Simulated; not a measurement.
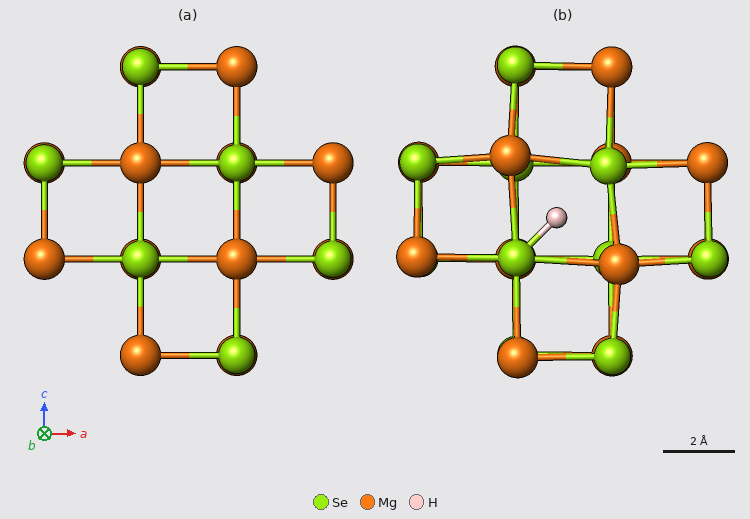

Left: perfect MgSe. Right: the same region with one point defect, after relaxing the atoms in a supercell of 64 sites. The picture is a ball-and-stick view of the atoms within 5.4 Å of one point, in a slice 4.2 Å thick across the line of sight, seen along the b axis.

Level of theory: DFT, PBEsol, PAW, plane waves. Settings: plane-wave cutoff 420 eV; k-point mesh 1 × 1 × 1; mesh shifted by (0.25, 0.25, 0.25); no spin polarisation. Fermi-Dirac smearing of 0.01 eV. A uniform background neutralises the charged cell. The axes drawn are those of the host's conventional cell.

Q: What kind of defect was made?

A: An extra hydrogen atom is put between the host's atoms (an interstitial).

The charge state of the cell is +1.

Q: What does the relaxation do around it?

A: The H atom starts with 4 Se at 2.36 Å, 4 Mg at 2.36 Å around its place and ends with 1 Se at 1.61 Å. Of the host's atoms, a magnesium atom moves furthest from its site, by 0.25 Å. The H atom itself moves 1.38 Å from where it was put.

Limits of the set-up: the cell is charged, on a uniform background, and energies carry no finite-size correction.

Time and hardware: the PBEsol relaxation behind this (65 atoms in its input) took 13 s (wall time) on one NVIDIA GB300 GPU, with 8 threads of Arm Neoverse V2. The command was `dft run in.yaml --threads 8 --pin off --max-ram 118750MiB --runs-dir r --events-out ev --progress --plain --backend cuda --devices 0,`. The machine was shared, and the program was a development build.
